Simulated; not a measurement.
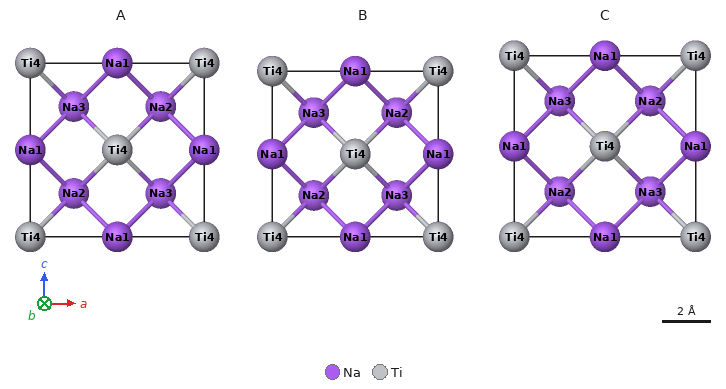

3 geometries from one relaxation of a crystal of Na₃Ti (built on the BiF3 (D0_3)_225 type) (coarse preliminary run), in shuffled order. The picture is a ball-and-stick view of the conventional cell (4 times the calculation's cell), seen along the b axis. Lengths and directions refer to the drawn axes.

Case: BiF3 (D0_3) type (Fm-3m, No. 225).

Theory: DFT PBE, scalar-relativistic, plane waves, PAW. Set-up: plane-wave cutoff 420 eV; k-point mesh 4 × 4 × 4; occupations gaussian; smearing width 0.1 eV; no spin polarisation; cell and atoms relaxed; force threshold 0.04 eV/Å; at most 70 steps.

Q: Put them in the order of the run, from the start to the converged end.

A: B, A, C. They are steps 0, 1, 4, at +0.542 eV per cell of the calculation, +0.126 eV per cell of the calculation relative to the last. The atoms keep their places relative to the cell (all moves are under 0.005 Å). Cell: a = b = c 7.050 → 7.707 Å (+9.3 %). Volume +30.6 %. Near-neighbour distances that change, for instance: Na2–Ti4 3.053 → 3.337 Å, Na1–Na2 3.053 → 3.337 Å. The space group stays Fm-3m (No. 225). Over 3 accepted moves (4 points after the start) the energy falls by 0.542 eV per cell of the calculation. All forces vanish by symmetry, so only the cell relaxes. The pressure goes from 7.53 to 0.33 GPa. The SCF was repeated once at an unchanged geometry on a basis and grid sized afresh for the cell, which shifted the energy by 12.7 meV per cell of the calculation at most.

Cost: the PBE cell relaxation behind this (4 atoms in its input) took 5.9 s of wall time on one thread of Arm Neoverse V2, with a peak memory of 0.35 GiB. The command was `dft run input.yaml --threads 1 --pin off --max-ram 2560MiB --backend cpu --events-out ev --progress --plain --runs-dir out`. The host was shared, and the program was a development build.
